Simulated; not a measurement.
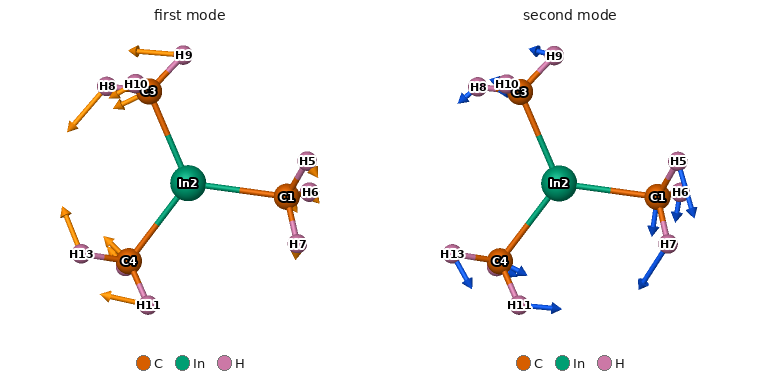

The system is C3H9In, charge +1, spin multiplicity 2; the picture shows the reference structure; its two panels give the patterns of the first and the second mode as arrows. Coordinates scanned: (1) normal mode 4 (111 cm⁻¹, of the parent); (2) normal mode 5 (111 cm⁻¹, of the parent). Nothing is relaxed (straight displacements along the two mass-weighted modes). Grid: 15 × 15 points. At 41 points there is no value. Points are written as (first, second). Energies: meV, counted from the lowest grid point. Near the degeneracy a single determinant is a rough description. All numbers below come from UKS SPW92 (LDA)/def2-SVP.

Its coordinates:

```yaml
atoms:
  - { symbol: C, position_ang: [-0.5008, 1.8868, -0.9005] }
  - { symbol: In, position_ang: [0.0096, -0.0034, -0.0083] }
  - { symbol: C, position_ang: [1.4642, -0.0876, 1.5753] }
  - { symbol: C, position_ang: [-0.9486, -1.8082, -0.6821] }
  - { symbol: H, position_ang: [0.3454, 2.6015, -0.8455] }
  - { symbol: H, position_ang: [-1.3545, 2.3266, -0.3401] }
  - { symbol: H, position_ang: [-0.8144, 1.7645, -1.9572] }
  - { symbol: H, position_ang: [1.2649, -0.9335, 2.2642] }
  - { symbol: H, position_ang: [1.4937, 0.8600, 2.1505] }
  - { symbol: H, position_ang: [2.4688, -0.2446, 1.1254] }
  - { symbol: H, position_ang: [-1.2549, -1.7329, -1.7452] }
  - { symbol: H, position_ang: [-1.8643, -1.9743, -0.0736] }
  - { symbol: H, position_ang: [-0.2887, -2.6895, -0.5482] }
```

Range: normal mode 4 (111 cm⁻¹, of the parent) from −1.659 to 1.659 amu½·Å; normal mode 5 (111 cm⁻¹, of the parent) from −1.659 to 1.659 amu½·Å.

Q: Predict the map.

A: The lowest grid point is at (1.422 amu½·Å, −0.237 amu½·Å). The highest grid point, (1.659 amu½·Å, 1.659 amu½·Å), lies 168 meV above the lowest. On the interpolated surface the easiest way out of the lowest well to the well at (−0.948 amu½·Å, −1.185 amu½·Å) passes a barrier of about 18 meV, counted from the interpolated bottom of the well.

```
second ↓, first →  −1.659  −1.422  −1.185  −0.948  −0.711  −0.474  −0.237  0.000  0.237  0.474  0.711  0.948  1.185  1.422  1.659
            1.659     121      75      44      23      11       6       6      9     15     25     39     58     85    121    168
            1.422      85       –      22       –       1       –       2      –     10      –     22      –     52      –    116
            1.185      63      31      12       4       4       7      11     14     15     16     17     22     31     49     77
            0.948      49       –      11       –      14       –      30      –     29      –     20      –     19      –     49
            0.711      41      21      14      17      27      41      55     55     49     39     28     19     14     16     29
            0.474      36      20      17       –      39       –      80      –     70      –     39      –     12      9     16
            0.237      32      19      20      30      48      71      96    109     92     71     49     28     12      4      8
            0.000      29       –      20       –      51       –     104      –    111      –     57      –     12      –      4
           −0.237      26      15      17      29      49      74     102    104     93     75     52     28     10      0      3
           −0.474      24       –      12      22      40       –      77      –     69      –     39     21      7      –      6
           −0.711      25       9       6      13      26      42      50     51     47     38     26     14      5      4     13
           −0.948      31       –       2       4      12      21      28      –     29      –     18      –      8     13     28
           −1.185      45      18       4       0       3       8      14     17     18     17     16     15     19     30     51
           −1.422      71       –      16       –       3       5       9      –     17      –     23      –     40      –     86
           −1.659     111      68      40      23      16      14      17     21     27     35     44     56     74     99    135
```

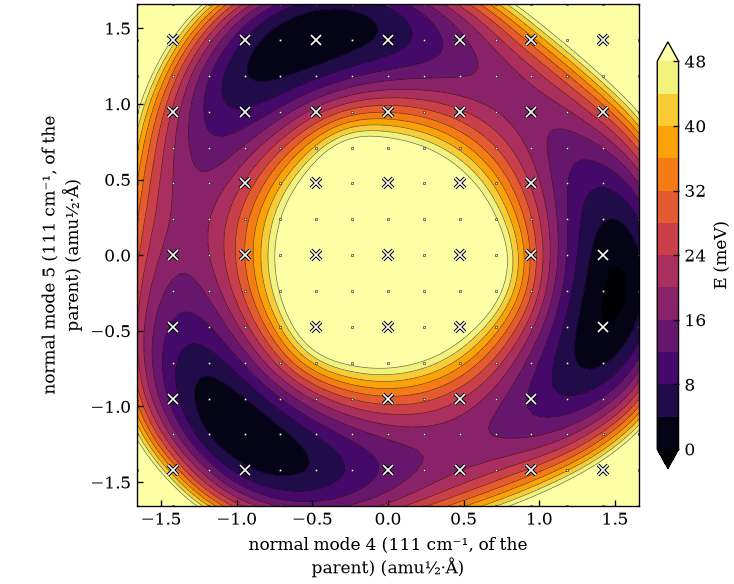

The picture shows filled contours, crosses at grid points without a value, dots at the grid points, one colour for all values above the top of the scale. Between grid points the surface is interpolated.

Each point was launched as `dft run input.yaml --threads 1 --pin off --max-ram 2560MiB --backend cpu --events-out ev --progress --plain --runs-dir out`. Time for the 184 points that were run: 14 min on 1 thread of AMD EPYC 9R14 (Zen 4) (shared host).
